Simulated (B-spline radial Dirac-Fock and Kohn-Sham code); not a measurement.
Neutral Cf, N1 (4s) edge at 1813.0 eV. Method: the first Born approximation on oscillator strengths in a Dirac–Hartree–Slater potential with a Latter tail, continuum alone (no white lines or fine structure) (computed with a B-spline radial code).

Predict the main features of the following plot. Energy-differential cross section of an inner-shell edge in electron energy loss, for the beam voltage and collection angle in the key.

The spectrum shows a saw-tooth edge that is largest at threshold: 0.36 b/eV just above threshold, 0.36 b/eV at most and 0.23 b/eV 300 eV higher, for 80 kV, 50 mrad. Integrated over the first 100 eV that is 31.3 b.

The result:

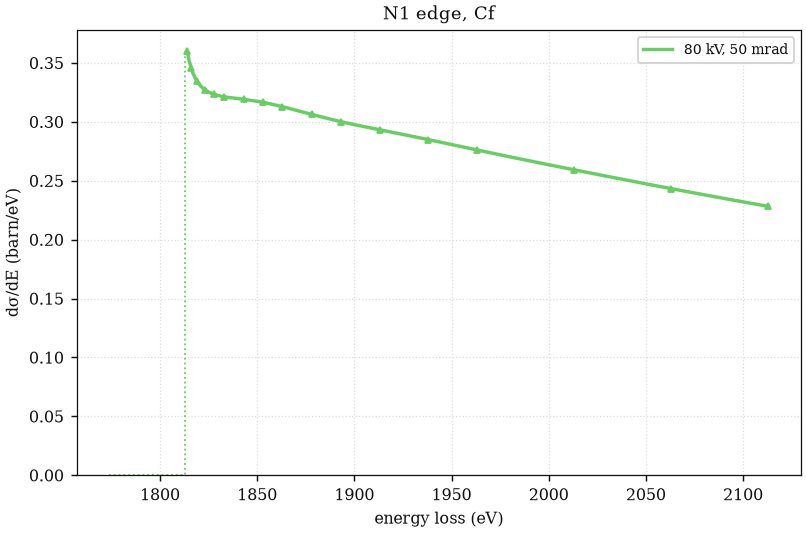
